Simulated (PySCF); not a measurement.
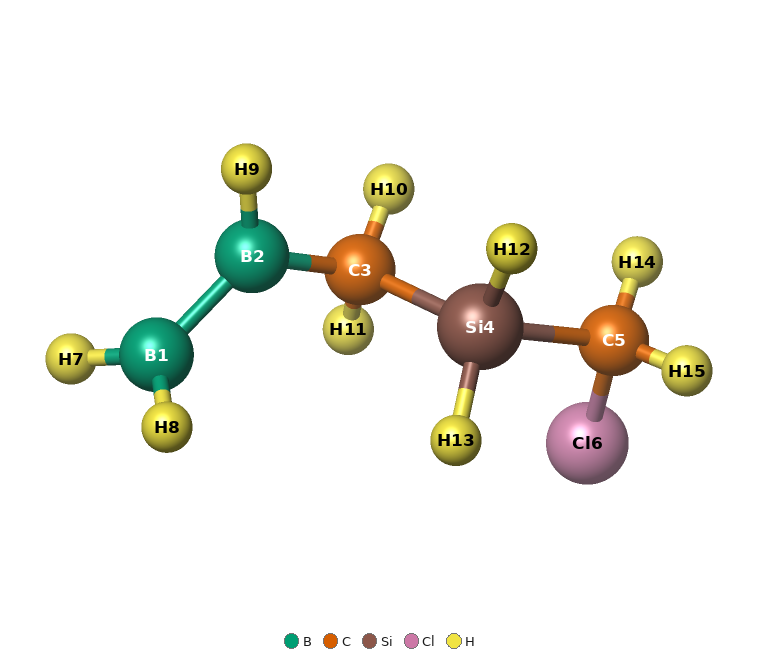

Computed geometry: GFN2-xTB optimisation. No frequency run is at hand to confirm it as a minimum. Method: B3LYP/pcJ-1 indirect spin-spin coupling, non-relativistic, gas phase (PySCF 2.14.0). Isotopes: 11B, 13C, 1H, 29Si.

Give the spin–spin coupling constants of these pairs, with the number of bonds between them: B1/H8, B1/B2, B2/H9, C3/Si4, Si4/C5, B2/H11, B2/H8, Si4/H10, B1/H10.

| pair | bonds apart | J (Hz) |
| --- | --- | --- |
| B1, H8 | 1 | 114.4 |
| B1, B2 | 1 | 72.8 |
| B2, H9 | 1 | 114.4 |
| C3, Si4 | 1 | −31.9 |
| Si4, C5 | 1 | −50.7 |
| B2, H11 | 2 | −4.7 |
| B2, H8 | 2 | 5.2 |
| Si4, H10 | 2 | 10.7 |
| B1, H10 | 3 | 5.6 |

The geometry is semi-empirical. Around B, Si such bond lengths and angles can be off by a tenth of an ångström or more and by several degrees, and values that hang on the shape move with them.

Run time: the B3LYP/pcJ-1 indirect spin-spin coupling run behind this (15 atoms in its input) took 2.2 min (wall time) on one thread of Arm Neoverse N1, with a peak memory of 1.1 GiB. The host was shared, so the time is rough.
